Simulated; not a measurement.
The input:

```
crystal:
  lattice:
    - [6.814397, 0.0, 0.0]
    - [0.0, 6.814397, 0.0]
    - [0.0, 0.0, 4.073607]
  atoms:
    - { symbol: Pd, position: [0.0, 0.0, 0.0] }
    - { symbol: Co, position: [0.2278, 0.2278, 0.0] }
    - { symbol: Co, position: [0.7722, 0.2278, 0.0] }
    - { symbol: Co, position: [0.7722, 0.7722, 0.0] }
    - { symbol: Co, position: [0.2278, 0.7722, 0.0] }
    - { symbol: Rb, position: [0.0, 0.5, 0.5] }
    - { symbol: Rb, position: [0.5, 0.0, 0.5] }
  symmetry: { tolerance: 0.0003 }
kpoints:
  mp_grid: { grid: [5, 5, 8], shift: [0, 0, 0] }
  band_path:
    path:
      - [0.0, 0.0, 0.0]
      - [0.0, 0.5, 0.0]
      - [0.5, 0.5, 0.0]
      - [0.0, 0.0, 0.0]
      - [0.0, 0.0, 0.5]
      - [0.0, 0.5, 0.5]
      - [0.5, 0.5, 0.5]
      - [0.0, 0.0, 0.5]
    npoints: 7
magnetization:
  spin_polarized: false
scf:
  occupations: { method: fermi_dirac, width: 0.0213 }
  lower_state_search: "off"
  max_iter: 200
hamiltonian:
  pseudopotentials: { kind: paw }
  xc: pbe
basis:
  ecutwfc: 420
  fft_grid_basis: typed
output:
  forces: true
  stress: true
  eigenvalues: true
  bader: true
  populations: true
  elf: true
  write_potential: true
  volumetric_format: npy
  dos:
    e_range: [-12, 8]
    de: 0.05
    projected: { site_lists: { Co: [Co], Pd: [Pd], Rb: [Rb] } }
checkpoint:
  read: saved_state
```

What Bader charges does it give?

The Bader charges are Rb +0.56 e, Co −0.15 e and Pd −0.49 e. Summed over the cell, Rb gives up most (1.1 e) and Co takes most (0.6 e).

The structure was built from a prototype or by substitution, so it need not be a known phase. The atoms aren't at rest in this cell (largest force 1.3 eV/Å), so the relaxed material can differ.

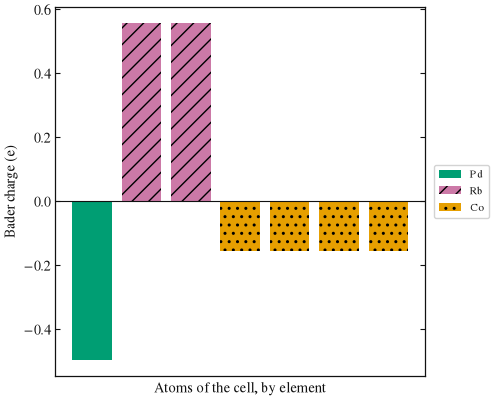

Bader charges of the atoms (positive: electrons lost).

Cost: the run behind this (7 atoms in its input) needed 3.9 min of wall time on one thread (processor not recorded). The program was a development build.
